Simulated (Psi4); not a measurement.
**F2Na2 ((NaF)2 ring) at TPSS/6-311+G(d,p)**

What is the vertical ionisation energy of F2Na2 ((NaF)2 ring) at TPSS/6-311+G**? 

The calculation is run with Psi4 1.11.

## (1) The system as given

F2Na2 has 4 atoms, charge 0, and is taken as a singlet. Geometry: a GFN2-xTB relaxation, a rough one for these elements and not checked as a minimum.

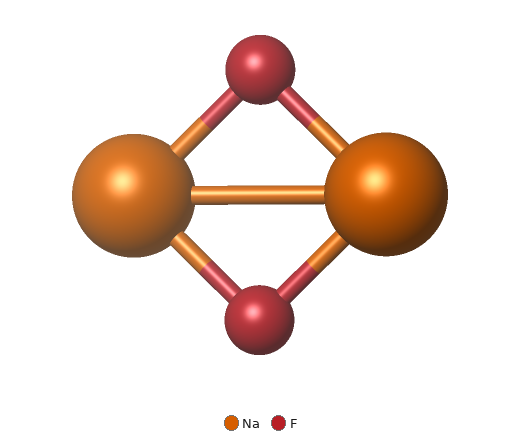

The structure, seen from a chosen angle (sodium orange, fluorine red).

## (2) The energy at TPSS/6-311+G(d,p)

Input file calc.in:

```
memory 1.6 GB

molecule system {
  0 1
  Na
  F 1 1.901113
  Na 2 1.899038 1 92.18259
  F 3 1.900752 2 87.90063 1 -0.01212
  units angstrom
  symmetry c1
  no_reorient
  no_com
}

set {
  basis 6-311+G**
  reference rks
  puream true
  e_convergence 1e-09
  d_convergence 1e-08
  scf_type pk
  dft_radial_points 99
  dft_spherical_points 590
}

energy('tpss')
print_variables()
```

Command:

```
$ psi4 calc.in calc.out -n 1
```

calc.out, cut to the lines that bear on the results:

```text
[...]
  Running in c1 symmetry.
[...]
  Nuclear repulsion =  149.893313546324890
[...]
  Multiplicity = 1
[...]
  Nalpha       = 20
  Nbeta        = 20
[...]
    Number of basis functions: 104
[...]
   @RKS iter   1:  -524.12641323589264   -4.80233e-01   1.04034e-02 ADIIS/DIIS
[...]
   @RKS iter  11:  -524.51323491035566   -2.84217e-12   4.33667e-09 DIIS
[...]
    Orbital Energies [Eh]
    ---------------------
    Doubly Occupied:
       1A    -38.043049     2A    -38.042679     3A    -24.234900
       4A    -24.234831     5A     -2.037494     6A     -2.036639
       7A     -1.013495     8A     -1.005491     9A     -0.992810
      10A     -0.991955    11A     -0.989005    12A     -0.988761
      13A     -0.908247    14A     -0.904559    15A     -0.242603
      16A     -0.240641    17A     -0.233063    18A     -0.231036
      19A     -0.221382    20A     -0.207560
[...]
  @RKS Final Energy:  -524.51323491035566
   => Energetics <=
    Nuclear Repulsion Energy =            149.8933135463248902
    One-Electron Energy =               -1038.9844979723559391
    Two-Electron Energy =                 414.7471474490096739
    DFT Exchange-Correlation Energy =     -50.1691979333342957
    Empirical Dispersion Energy =           0.0000000000000000
    VV10 Nonlocal Energy =                  0.0000000000000000
    Total Energy =                       -524.5132349103556635
[...]
 Multipole Moments:
 ------------------------------------------------------------------------------------
     Multipole            Electronic (a.u.)      Nuclear  (a.u.)        Total (a.u.)
 ------------------------------------------------------------------------------------
 L = 1.  Multiply by 2.5417464519 to convert [e a0] to [Debye]
 Dipole X            :          0.0005703            0.0000375            0.0006078
 Dipole Y            :          0.0040154            0.0002578            0.0042731
 Dipole Z            :         -0.0005545           -0.0000339           -0.0005884
 Magnitude           :                                                    0.0043561
[...]
```

Wall time 26 s (1 thread of AMD EPYC 7R43 (Zen 3), shared host); peak memory 0.65 GiB.

## (3) The doublet cation

Input file job.inp:

```
memory 1600 mb

molecule m {
  1 2
  Na
  F 1 r2
  Na 2 r3 1 a3
  F 3 r4 2 a4 1 d4

  r2 = 1.901113
  r3 = 1.899038
  a3 = 92.18259
  r4 = 1.900752
  a4 = 87.90063
  d4 = -0.01212
  symmetry c1
  no_reorient
  no_com
}

set basis 6-311+G**
set reference uks
set puream true
set e_convergence 1e-09
set d_convergence 1e-08
set scf_type pk
set dft_radial_points 99
set dft_spherical_points 590
set maxiter 200

energy_value, wavefunction = energy('tpss', return_wfn=True)
oeprop(wavefunction, 'MULLIKEN_CHARGES', 'QUADRUPOLE', 'MAYER_INDICES')
```

Command:

```
$ psi4 job.inp job.out -n 1
```

job.out, cut to the lines that bear on the results:

```text
[...]
  Running in c1 symmetry.
[...]
  Nuclear repulsion =  149.893313546324890
[...]
  Multiplicity = 2
[...]
  Nalpha       = 20
  Nbeta        = 19
[...]
    Number of basis functions: 104
[...]
   @UKS iter   1:  -524.04068407431839   -3.94504e-01   5.86497e-03 DIIS/ADIIS
[...]
   @UKS iter  14:  -524.15457842168928   -5.34328e-12   7.40265e-09 DIIS
[...]
   @S^2 Observed:                7.531392449E-01
[...]
  @UKS Final Energy:  -524.15457842168928
   => Energetics <=
    Nuclear Repulsion Energy =            149.8933135463248902
    One-Electron Energy =               -1026.9946954079350689
    Two-Electron Energy =                 402.7620931548552221
    DFT Exchange-Correlation Energy =     -49.8152897149342735
    Empirical Dispersion Energy =           0.0000000000000000
    VV10 Nonlocal Energy =                  0.0000000000000000
    Total Energy =                       -524.1545784216892798
[...]
 Multipole Moments:
 ------------------------------------------------------------------------------------
     Multipole            Electronic (a.u.)      Nuclear  (a.u.)        Total (a.u.)
 ------------------------------------------------------------------------------------
 L = 1.  Multiply by 2.5417464519 to convert [e a0] to [Debye]
 Dipole X            :          0.0004399            0.0000375            0.0004774
 Dipole Y            :          0.0019806            0.0002578            0.0022384
 Dipole Z            :         -0.0013666           -0.0000339           -0.0014005
 Magnitude           :                                                    0.0026832
 L = 2.  Multiply by 1.3450342976 to convert [e a0^2] to [Debye ang]
 Quadrupole XX       :        -13.0209930            0.0000040          -13.0209890
 Quadrupole XY       :         -0.0126633            0.0122806           -0.0003826
[...]
  Mulliken Charges: (a.u.)
   Center  Symbol    Alpha    Beta     Spin     Total
       1    NA     5.09622  5.10179 -0.00558  0.80199
       2     F     4.90378  4.39854  0.50525 -0.30232
       3    NA     5.09628  5.10182 -0.00553  0.80190
       4     F     4.90372  4.39785  0.50586 -0.30157
   Total alpha = 20.00000, Total beta = 19.00000, Total charge =  1.00000
  Mayer Bond Indices:
  Total Bond Index:
  Irrep: 1 Size: 4 x 4
[...]
```

Run time: 49 s. Hardware: 1 thread of AMD EPYC 7R43 (Zen 3), shared host; peak memory 0.65 GiB.

## (4) Outcome

Level: TPSS/6-311+G**.

| quantity | value |
| --- | --- |
| singlet F2Na2: total energy | -524.51323 Eh |
| singlet F2Na2: dipole moment | 0.01 D |
| singlet F2Na2: HOMO energy | -5.65 eV |
| singlet F2Na2: LUMO energy | -0.96 eV |
| singlet F2Na2: HOMO–LUMO gap | 4.69 eV |
| doublet cation: total energy | -524.15458 Eh |
| doublet cation: HOMO energy (highest over α and β) | -14.85 eV |
| doublet cation: LUMO energy (lowest over α and β) | -14.01 eV |
| doublet cation: ⟨S²⟩ | 0.753 |
| vertical ionisation energy (to the doublet cation) | 9.760 eV |

**Reading.** Removing an electron at fixed nuclei costs 9.76 eV (225 kcal/mol). The negative HOMO energy of the first species, 5.65 eV, lies 4.11 eV below that difference.
